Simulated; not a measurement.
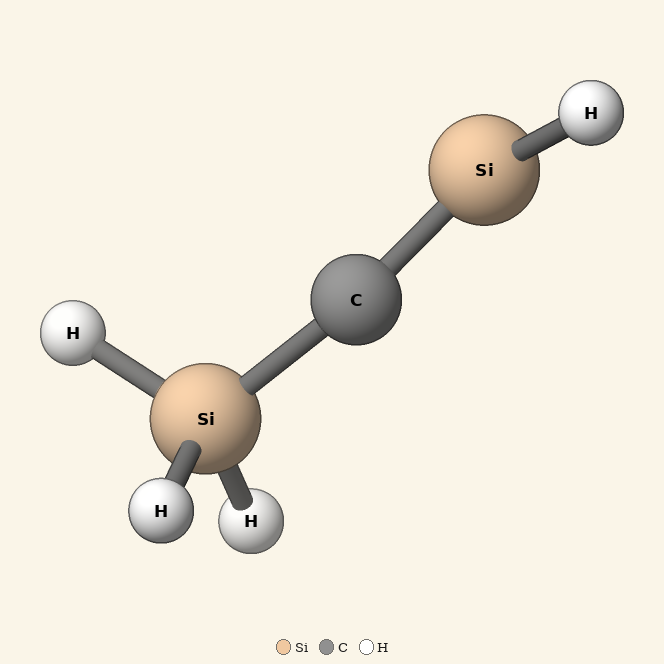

The geometry was computed by an optimisation with PBE-D4/def2-SVP. No frequency run is at hand to confirm it as a minimum. Method: RKS PBE-D4/def2-SVP.

Computed properties:

The species is CH4Si2.
- dipole moment: 1.52 D
- dispersion correction: −14.0 kJ/mol

The run behind this (7 atoms in its input) needed 10 s (wall time) on 2 threads of Arm Neoverse V2. The host was shared, and the program was a development build.
